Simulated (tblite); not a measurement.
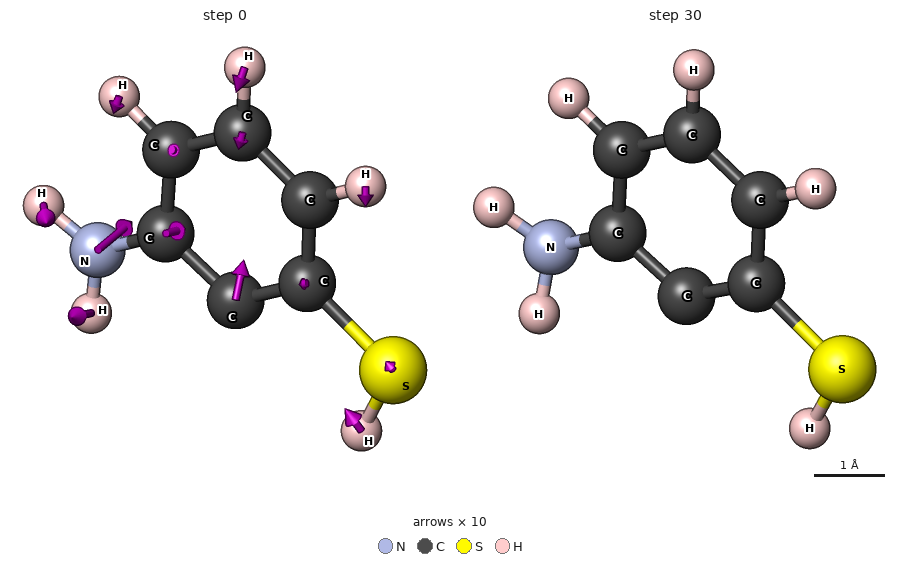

The structure of C₆H₆NS (multiplicity 2) before (left) and after (right) a relaxation, at one scale. The purple arrows give the displacements, magnified 10 times.

The picture is a ball-and-stick view, seen at a tilt.

Theory: tblite, GFN2-xTB geometry optimisation, gas phase. 

**Summarise the run.**

The N atom moves most after the best rigid fit: 0.11 Å. By element the largest moves are N 0.11 Å, H 0.09 Å, C 0.06 Å, S 0.02 Å. Near-neighbour distances that change, for instance: C–C 1.414 → 1.374 Å, C–C 1.387 → 1.358 Å, H–S 1.346 → 1.331 Å, C–C 1.393 → 1.381 Å. Among the angles between lasting bonds that change: C–N–H 120.6° → 116.2°, C–C–C 121.0° → 125.1°, C–N–H 120.1° → 116.2°. Over 30 geometry steps the energy falls by 0.118 eV. Cost: 0.18 s on 1 thread of Arm Neoverse V1, on a shared host.
